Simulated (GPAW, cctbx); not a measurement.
# BaTiO₃: does the functional change the density? PBE, LDA and r²SCAN

BaTiO₃, cubic, space group Pm3̄m (No. 221); a = 4.032 Å. The same cell was run with PBE, LDA and r²SCAN in GPAW, and the bars show how far three structure factors of the conventional cell lie from those by PBE. The cell and the atoms were relaxed with PBE first. Core electrons are frozen as in free atoms, for r²SCAN as in those by PBE.

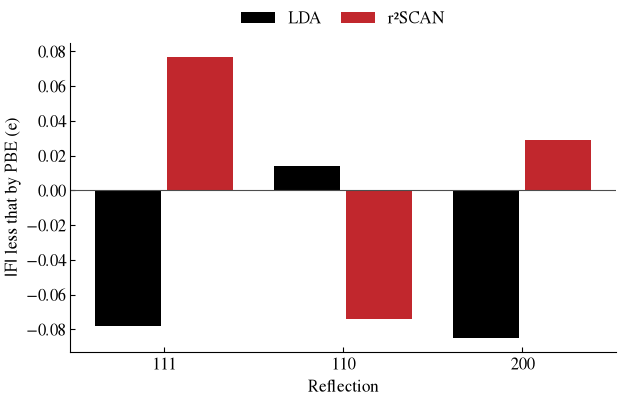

| functional | F(111) (e) | F(110) (e) | F(200) (e) |
| --- | --- | --- | --- |
| PBE | 45.093 | 56.518 | 71.034 |
| LDA | 45.015 | 56.532 | 70.949 |
| r²SCAN | 45.170 | 56.444 | 71.063 |

The largest difference is −0.085 e, by LDA on 200. For comparison, bonding itself changes |F| of 200 by 0.412 e with PBE, so the choice of functional is a small correction to it.

Values given without a source come from calculations.

What the underlying runs cost (BaTiO3), on shared hosts:

| program | run | level | atoms | k-mesh | cutoff | hardware | runs | wall time |
| --- | --- | --- | --- | --- | --- | --- | --- | --- |
| GPAW | SCF and density | PBE | 5 | 5×5×5 | 550 eV | 4 MPI ranks of Arm Neoverse V2 | 1 | 6.9 s |
| GPAW | SCF and density | LDA | 5 | 5×5×5 | 550 eV | 4 MPI ranks of Arm Neoverse V2 | 1 | 6.6 s |
| cctbx | structure factors | – | – | – | – | 1 thread of Arm Neoverse V2 | 2 | 0.23 to 0.24 s each |
| GPAW | SCF and density | r2SCAN | 5 | 5×5×5 | 550 eV | 4 MPI ranks of Arm Neoverse V2 | 1 | 31 s |

Each time is that of one step. Some steps read the files of earlier runs, which need not all be listed here.
